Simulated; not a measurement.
# ZrSeS: levels at named points

Aim: the gap, band edges and levels at named points of ZrSeS.

Method: DFT PBE+D3(BJ), scalar-relativistic, plane waves, PAW.

That is the level of the relaxation; later steps name their own.

## 1. The system as given

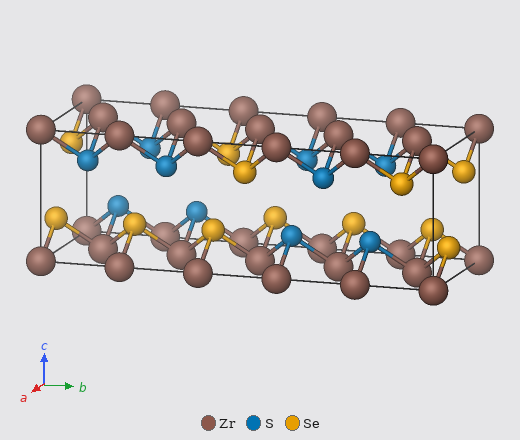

The starting structure, seen slightly off an axis (zirconium brown, sulfur blue, selenium amber). Atoms on the faces are drawn again on the opposite ones. The cell drawn here is the conventional one.

As a file:

```
CELL_PARAMETERS angstrom
0.00000 0.00000 -6.10890
5.62054 -3.24502 0.00000
-7.49406 -6.49005 0.00000
ATOMIC_POSITIONS crystal
Zr 0.00000 0.40000 0.80000
Zr 0.00000 0.80000 0.60000
Zr 0.00000 0.20000 0.40000
Zr 0.00000 0.60000 0.20000
Zr 0.00000 0.00000 0.00000
S 0.75000 0.13333 0.60000
S 0.75000 0.53333 0.40000
S 0.75000 0.93333 0.20000
Se 0.75000 0.33333 0.00000
Se 0.75000 0.73333 0.80000
S 0.25000 0.46667 0.60000
Se 0.25000 0.86667 0.40000
S 0.25000 0.26667 0.20000
Se 0.25000 0.66667 0.00000
Se 0.25000 0.06667 0.80000
```

## 2. Probe: one point at the start

Contents of input.yaml:

```yaml
crystal:
  lattice:
    - [0.0, 0.0, -6.10890073]
    - [5.62054384, -3.2450225, 0.0]
    - [-7.49405846, -6.490045, 0.0]
  atoms:
    - { symbol: Zr, position: [0.0, 0.4, 0.8] }
    - { symbol: Zr, position: [0.0, 0.8, 0.6] }
    - { symbol: Zr, position: [0.0, 0.2, 0.4] }
    - { symbol: Zr, position: [0.0, 0.6, 0.2] }
    - { symbol: Zr, position: [0.0, 0.0, 0.0] }
    - { symbol: S, position: [0.75, 0.13333333, 0.6] }
    - { symbol: S, position: [0.75, 0.53333333, 0.4] }
    - { symbol: S, position: [0.75, 0.93333333, 0.2] }
    - { symbol: Se, position: [0.75, 0.33333333, 0.0] }
    - { symbol: Se, position: [0.75, 0.73333333, 0.8] }
    - { symbol: S, position: [0.25, 0.46666667, 0.6] }
    - { symbol: Se, position: [0.25, 0.86666667, 0.4] }
    - { symbol: S, position: [0.25, 0.26666667, 0.2] }
    - { symbol: Se, position: [0.25, 0.66666667, 0.0] }
    - { symbol: Se, position: [0.25, 0.06666667, 0.8] }
basis:
  ecutwfc: 420
kpoints:
  mp_grid: { grid: [4, 4, 4] }
hamiltonian:
  xc: pbe
  dispersion: d3bj
scf:
  occupations: { method: gaussian, width: 0.1 }
output:
  forces: true
  stress: true
  eigenvalues: true
```

Started as:

```console
$ dft run input.yaml --threads 4 --pin off --max-ram 10240MiB --backend cpu --events-out ev --progress --plain --runs-dir out
```

The log of the run, shortened:

```text
[...]
SCF converged after 7 iterations
Free energy (F): -52801.557571 eV
[...]
E sigma→0 (E₀):  -52801.557571 eV
Entropy (-TS):   -0.000001 eV (-0.000 meV/atom)
Fermi energy:    7.956219 eV
[...]
--- Forces (eV/Å), atoms counted from 1 ---
  atom   1  Zr     0.52252256     0.86619305     0.02711716
  atom   2  Zr     0.02259320     0.67779532     0.51058685
  atom   3  Zr     0.52505914    -0.30314303     0.50321940
  atom   4  Zr    -0.57569136    -0.35846395     0.51058685
  atom   5  Zr    -0.48888391    -0.88561434     0.02711716
  atom   6  S      0.03510010     0.05301811    -0.96954227
  atom   7  S     -0.04202332     0.02426217    -0.96649207
  atom   8  S     -0.02836498    -0.05690663    -0.96954227
[...]
--- Stress (GPa, compression-positive) ---
       -2.880764       0.005060       0.002192
        0.005060      -2.874921      -0.001265
        0.002192      -0.001265      -2.268008
  P = ⅓ Tr σ = -2.6746 GPa (-26.746 kbar)
--- Band table (eV; the first three rows and the last of 24) ---
[...]
```

Run time: 36 s. Hardware: 4 threads of Intel Xeon at 2.50GHz (Skylake/Cascade Lake), shared host; peak memory 1.4 GiB.

The probe gives pressure -2.7 GPa, largest force 1.01 eV/Å, gap on this mesh 0.60 eV. Stress or forces are large, so a loose relaxation on a coarse mesh comes first.

## 3. A loose first relaxation

input.yaml: that of step 2 with these lines changed.

```diff
@@ -34 +34,6 @@
   eigenvalues: true
+relax:
+  adjacent_minimum: "off"
+  f_tol: 0.05
+  max_steps: 80
+  cell: { stress_tol: 0.5 }
```

Started as:

```console
$ dft run input.yaml --threads 4 --pin off --max-ram 10240MiB --backend cpu --events-out ev --progress --plain --runs-dir out
```

The log of the run:

```text
Warning: RAYON_NUM_THREADS=4 ignored (pool sized by the plan → 4); use --threads N
Engine: dft, x86_64-unknown-linux-gnu
Pseudopotentials: kind: paw
Pseudopotential: Zr, paw, valence charge 12, recommended cutoff 420 eV (normal), Zr.paw
Pseudopotential: S, paw, valence charge 6, recommended cutoff 420 eV (normal), S.paw
Pseudopotential: Se, paw, valence charge 16, recommended cutoff 420 eV (normal), Se.paw
Functional definition: PBE
  parameter kappa = 0.804
  parameter beta = 0.06672455060314922
  exchange = pbe_x(kappa = kappa, mu = beta*pi^2/3)
  correlation = pbe_c(beta = beta)
Crystal: 15 atoms, lattice volume = 371.397 Å³
Basis set: ecut = 420 eV, 7289 PW (Γ), exchange–correlation on 90×90×144 points (8 copies of the dense FFT grid, shifted against one another)
Bands: 102, of which v1, the nominal top of the filled ones, is band 85 counted from 1 (84 counted from 0)
Symmetry: 2 space group operations
Space group: Cm (ITA 8), of the structure as read, at distance tolerance 7.2e-5 Å
k-points: 24 of 64 (time reversal used)
Non-local potential: Zr, projectors of the file, l = 0: 3, l = 1: 2, l = 2: 2, l = 3: 2
Non-local potential: S, projectors of the file, l = 0: 2, l = 1: 2, l = 2: 2
Non-local potential: Se, projectors of the file, l = 0: 2, l = 1: 2, l = 2: 3, l = 3: 1
PAW form: soft (Blöchl's): semilocal exchange-correlation on the pseudo side does not see the compensation charge
PAW one-centre angular grid: Zr, 590 points (default); XC on 64 Gauss nodes
PAW one-centre angular grid: S, 110 points (default); XC on 64 Gauss nodes
PAW one-centre angular grid: Se, 590 points (default); XC on 64 Gauss nodes
Initial density: superposition of atomic densities (neutral atoms: chi_scale 0, normalization atom), corrected by the library's trained network
Initial wavefunctions: pseudopotential atomic-orbital guess
Functional: x = pbe(κ = 0.804, μ = 0.2195149727645171), c = pbe(β = 0.06672455060314922)
SCF iter   1: F=—  HF=-52801.558136 eV  |F-HF|=—  |Δ(HF+E_count)|=         —  Δρ=1.27e-3  dr2=8.56e-3  ethr=1.77e-3  ⟨swp⟩=5.7  Hψ=9169  notcnv=0
preconditioner: auto → Resta (q_TF=auto, 2.395 Å⁻¹)  ε∞=6.8  [insulator: Δε(μ)=0.597 eV  Ē_g=7.173 eV  σ=0.100 eV  W_gap=1.00  n_scr=92 (ndim 8)  ℏωp=17.2 eV  f_vac=0.041  D(μ)=0.00/eV (n_scr^D=0)  ε∞_Penn≈6.8]
SCF iter   2: F=—  HF=-52801.556593 eV  |F-HF|=—  |Δ(HF+E_count)|=   1.54e-3  Δρ=6.66e-4  dr2=1.76e-3  ethr=5.04e-6  ⟨swp⟩=2.0  Hψ=4871  notcnv=0  defer=1
SCF iter   3: F=—  HF=-52801.557294 eV  |F-HF|=—  |Δ(HF+E_count)|=   7.02e-4  Δρ=1.68e-4  dr2=1.23e-4  ethr=1.03e-6  ⟨swp⟩=2.0  Hψ=3161  notcnv=0  defer=1
SCF iter   4: F=—  HF=-52801.557375 eV  |F-HF|=—  |Δ(HF+E_count)|=   8.05e-5  Δρ=6.66e-5  dr2=2.29e-5  ethr=7.26e-8  ⟨swp⟩=2.0  Hψ=4121  notcnv=0  defer=1
SCF iter   5: F=—  HF=-52801.557569 eV  |F-HF|=—  |Δ(HF+E_count)|=   1.95e-4  Δρ=2.64e-5  dr2=5.18e-6  ethr=1.34e-8  ⟨swp⟩=2.0  Hψ=4121  notcnv=0  defer=1
SCF iter   6: F=—  HF=-52801.557571 eV  |F-HF|=—  |Δ(HF+E_count)|=   1.32e-6  Δρ=1.08e-5  dr2=6.80e-7  ethr=3.05e-9  ⟨swp⟩=2.0  Hψ=4121  notcnv=0  defer=1
SCF iter   7: F=-52801.557571 eV  HF=-52801.557571 eV  |F-HF|=2.92e-8  |Δ(HF+E_count)|=   5.52e-7  Δρ=3.45e-6  dr2=9.07e-8  ethr=5.88e-11  ⟨swp⟩=7.5  Hψ=10198  notcnv=0
SCF 1 converged in 7 iterations: F = -52801.557571 eV  dr2 = 9.07e-8
relax step   1: F+E_penalty+E_count = -52801.55757132 eV  Δ(F+E_penalty+E_count) = +0.000e0 eV  max|allowed force component| = 9.750e-1 eV/Å  Δτ_max = 0.0000 Å  P = -2.675 GPa  Ω = 371.397 Å³  (7 SCF iters, dr2 threshold 1.00e-7 eV, accepted)
[... 17 lines left out ...]
relax step   2: F+E_penalty+E_count = -52801.86306674 eV  Δ(F+E_penalty+E_count) = -3.055e-1 eV  max|allowed force component| = 9.994e-1 eV/Å  Δτ_max = 0.1948 Å  P = +2.067 GPa  Ω = 345.769 Å³  energy of the carried Pulay correction = +2.516e-3 eV  (9 SCF iters, dr2 threshold 1.50e-6 eV, accepted)
[... 12 lines left out ...]
relax step   3: F+E_penalty+E_count = -52802.16332272 eV  Δ(F+E_penalty+E_count) = -3.003e-1 eV  max|allowed force component| = 1.704e-1 eV/Å  Δτ_max = 0.1058 Å  P = -0.521 GPa  Ω = 346.765 Å³  energy of the carried Pulay correction = +2.415e-3 eV  (7 SCF iters, dr2 threshold 1.50e-6 eV, accepted)
[... 12 lines left out ...]
relax step   4: F+E_penalty+E_count = -52802.17307115 eV  Δ(F+E_penalty+E_count) = -9.748e-3 eV  max|allowed force component| = 6.773e-2 eV/Å  Δτ_max = 0.0380 Å  P = -0.028 GPa  Ω = 350.341 Å³  energy of the carried Pulay correction = +2.054e-3 eV  (7 SCF iters, dr2 threshold 1.50e-6 eV, accepted)
[... 12 lines left out ...]
relax step   5: F+E_penalty+E_count = -52802.17620060 eV  Δ(F+E_penalty+E_count) = -3.129e-3 eV  max|allowed force component| = 1.011e-2 eV/Å  Δτ_max = 0.0161 Å  P = -0.004 GPa  Ω = 348.416 Å³  energy of the carried Pulay correction = +2.248e-3 eV  (7 SCF iters, dr2 threshold 2.87e-7 eV, accepted)
[... 9 lines left out ...]
relax step   6: F+E_penalty+E_count = -52802.17418749 eV  Δ(F+E_penalty+E_count) = +2.013e-3 eV  max|allowed force component| = 1.012e-2 eV/Å  Δτ_max = 0.0000 Å  P = -0.006 GPa  Ω = 348.416 Å³  stress off target by 5.20e-2 GPa  SCF on the basis re-selected at this cell (its energy is not comparable with the rows above)  (4 SCF iters)
basis re-selected at this cell: Δ(F+E_penalty+E_count) = +2.013e-3 eV, ΔP = -0.002 GPa vs the last step (what re-selecting the basis moved, of the pressure what is left beyond the Pulay correction that the steps carried, after the strain that the cell walked since its last selection, with what the two solves' SCF thresholds leave and, on support functions, any second-order correction that the steps lacked; it is no measure of the basis error at this ecutwfc). The dense FFT grid was sized anew with the basis: this SCF ran on 40×45×72 points, the steps before it on 45×45×72, so part of this shift can come from that change (see relax.cell in the input reference). This SCF's stress stands 5.20e-2 GPa from its target on what of the cell is left free (relax.cell.stress_tol is 5.00e-1 GPa) and its largest allowed force component is 1.01e-2 eV/Å (relax.f_tol is 5.00e-2 eV/Å): within both
SCF converged after 4 iterations
Free energy (F): -52802.174187 eV
Harris-Foulkes:  -52802.174187 eV  (|F-HF|=2.54e-9)
Internal energy: -52802.173807 eV  (E = F + TS)
E sigma→0 (E₀):  -52802.173997 eV
Entropy (-TS):   -0.000381 eV (-0.025 meV/atom)
Fermi energy:    8.896761 eV
--- Per-component energies (eV) ---
  E_band       = -2577.587644
  E_kinetic    = 2797.356808
  E_local      = -18860.100364  (includes V_loc(G=0)·N_el)
  E_nonlocal   = -2448.310468
  E_hartree    = 8574.668387
  E_xc         = -1822.334709
  E_vxc        = -1892.088858  (∫ρ·V_xc dr)
  E_paw        = -27322.823800  (= ΣΔE_a)
  E_vpaw       = 676.220047  (= ΣTr[D̂ρ^β])
  E_aug_tail   = -0.002851  (compensation charges beyond the density's cutoff)
  E_ewald      = -13714.901645
  E_disp       = -5.725164  (pairwise vdW)
  E_smearing   = -0.000381  (= −TS)
  E_closure    = 0.000000  (closes the sum)
  Σ components = -52802.174187   (vs F -52802.174187, Δ=0.00e0)
--- Forces (eV/Å), atoms counted from 1 ---
  atom   1  Zr     0.00899552     0.00441701    -0.00610285
  atom   2  Zr     0.00122583     0.00820454     0.00604529
  atom   3  Zr    -0.01011632     0.00584066    -0.00195053
  atom   4  Zr    -0.00649243    -0.00516387     0.00604529
  atom   5  Zr     0.00067252    -0.00999885    -0.00610285
  atom   6  S     -0.00126533     0.00331535     0.00758443
  atom   7  S      0.00690662    -0.00398754     0.00216068
  atom   8  S     -0.00350384    -0.00056187     0.00758443
  atom   9  Se     0.00913687     0.00017953    -0.00060653
  atom  10  Se     0.00441296    -0.00800253    -0.00060653
  atom  11  S     -0.00110731    -0.00225162    -0.00745324
  atom  12  Se     0.00304664    -0.00175898    -0.00423676
  atom  13  S      0.00139631     0.00208477    -0.00745324
  atom  14  Se    -0.00451176     0.00755130     0.00254237
  atom  15  Se    -0.00879549     0.00013165     0.00254237
  max |Σ_I F_I| component: 7.65e-6 eV/Å
--- Stress (GPa, compression-positive) ---
       -0.019804       0.023996       0.024761
        0.023996       0.007905      -0.014296
        0.024761      -0.014296      -0.007518
  P = ⅓ Tr σ = -0.0065 GPa (-0.065 kbar)
--- Band table (eV; the first three rows and the last of 24) ---
  k-point 0: bands = ["-40.6679", "-40.6102", "-40.6050", "-40.5876", "-40.5824", "-38.1315", "-38.1313", "-38.1296", "-38.1293", "-38.1281", "-38.1279", "-38.1179", "-38.1177", "-38.1174", "-38.1172", "-38.1118", "-38.1116", "-38.1094", "-38.1086", "-38.1069", "-38.1066", "-38.1004", "-38.1000", "-38.0992", "-38.0991", "-38.0800", "-38.0779", "-38.0755", "-38.0689", "-38.0685", "-18.8012", "-18.7616", "-18.7435", "-18.7191", "-18.7112", "-18.6555", "-18.6548", "-18.6473", "-18.6402", "-18.6300", "-18.6197", "-18.6068", "-18.6007", "-18.5468", "-18.5431", "-4.5724", "-3.6774", "-3.5989", "-3.3401", "-3.3065", "-3.2288", "-3.1996", "-3.1896", "-3.1702", "-3.0743", "3.7602", "4.2567", "4.3310", "4.9633", "5.0047", "5.0419", "5.0657", "5.1688", "5.1972", "5.3398", "5.3832", "5.7207", "5.7394", "5.8673", "5.9008", "5.9042", "6.0425", "6.1375", "6.2515", "6.2585", "6.3430", "6.3674", "6.5787", "6.8992", "6.9445", "7.4250", "7.6200", "8.5523", "8.5840", "8.7497", "9.8808", "9.8897", "10.0976", "10.1397", "10.3162", "10.3709", "10.4342", "10.9386", "10.9694", "11.4710", "11.4995", "11.5563", "11.6460", "11.7565", "11.7938", "12.5302", "12.5733"]
[... 3 lines left out ...]
--- Relaxed structure (5 steps of the walk, 5 accepted, 1 SCFs on fresh bases) ---
  F+E_penalty+E_count = -52802.17418749 eV   max|allowed force component| = 1.012e-2 eV/Å   (the final SCF, on the basis selected at the relaxed cell)
  cell:  # Å, volume = 348.4160 Å³
    - [-0.015835951885958693, 0.00914289109073898, -5.926244314108571]
    - [5.527866767550963, -3.191515368561256, 0.019426661910687006]
    - [-7.369315827494421, -6.380998690849434, -0.009713330955343503]
  atoms:
    - { symbol: Zr, position: [-0.0018693325273890532, 0.39751953137923507, 0.7956366866295428] }
    - { symbol: Zr, position: [-0.003434535152534609, 0.7974942021600041, 0.5975854171765185] }
    - { symbol: Zr, position: [-0.002938144025229787, 0.2031481877719251, 0.40000000000000013] }
    - { symbol: Zr, position: [-0.0034345351525346094, 0.5999087849834858, 0.20241458282348185] }
    - { symbol: Zr, position: [-0.0018693325273890528, 0.0018828447496924382, 0.004363313370457379] }
    - { symbol: S, position: [0.7560501851580134, 0.12915216736638677, 0.5973674848669552] }
    - { symbol: S, position: [0.7526636330497086, 0.5324383152439044, 0.4] }
    - { symbol: S, position: [0.7560501851580133, 0.9317846824994315, 0.20263251513304503] }
    - { symbol: Se, position: [0.7260185726297994, 0.33261636836259995, -0.00036267297099197554] }
    - { symbol: Se, position: [0.7260185726297994, 0.7329790413335917, 0.800362672970992] }
    - { symbol: S, position: [0.24163185798112513, 0.4688137982869755, 0.5990266963569566] }
    - { symbol: Se, position: [0.2746717386977531, 0.8702384935742514, 0.40000000000000024] }
    - { symbol: S, position: [0.24163185798112513, 0.26978710193001915, 0.20097330364304355] }
    - { symbol: Se, position: [0.2694046380498702, 0.6658774379933403, -0.0004816043718161022] }
    - { symbol: Se, position: [0.2694046380498702, 0.06635904236515637, 0.8004816043718163] }
```

Wall time 4.3 min (4 threads of Intel Xeon at 2.50GHz (Skylake/Cascade Lake), shared host); peak memory 1.5 GiB.

Step by step:

```
step  E - E(step 1) (eV/cell)  largest force component (eV/Å)  pressure (GPa)  volume (Å³)
   1                   0.0000                          0.9750           -2.67       371.40
   2                  -0.3055                          0.9994            2.07       345.77
   3                  -0.6058                          0.1704           -0.52       346.76
   4                  -0.6155                          0.0677           -0.03       350.34
   5                  -0.6186                          0.0101            0.00       348.42
   6                  -0.6166                          0.0101           -0.01       348.42
```

Step 1 is the start. Step 6 repeats the geometry before it on a plane-wave basis chosen anew for that cell, so its energy need not be comparable with the rows above.

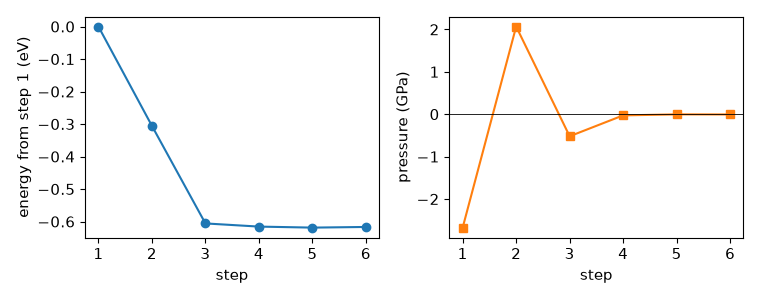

Energy and pressure along the relaxation.

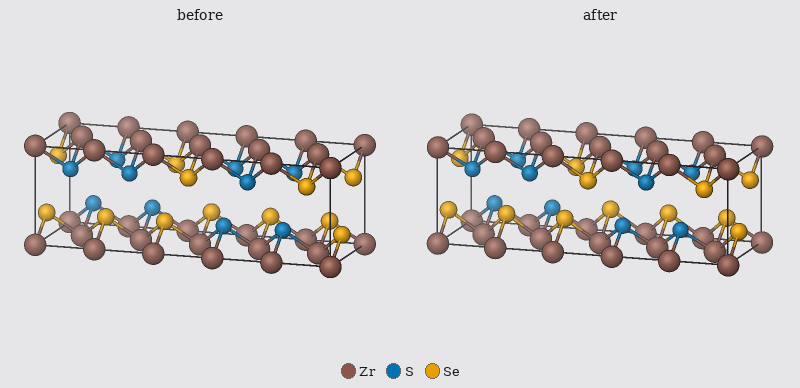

Before and after, at one scale.

Lengths and angles in the start's conventional setting:

|  | before | after | change |
| --- | --- | --- | --- |
| a (Å) | 6.490 | 6.383 | -1.6 % |
| b (Å) | 18.735 | 18.422 | -1.7 % |
| c (Å) | 6.109 | 5.926 | -3.0 % |
| β (°) | 90.00 | 90.35 | +0.4 % |
| volume (Å³/atom) | 24.76 | 23.23 | -6.2 % |
| shortest distance (Å) | 2.648 | 2.551 | -3.7 % |
| space group (0.01 Å) | Cm | Cm | same |

The run keeps the 2 symmetry operations of the start, so it could not have lowered the symmetry.

[end of part 1 of 3]
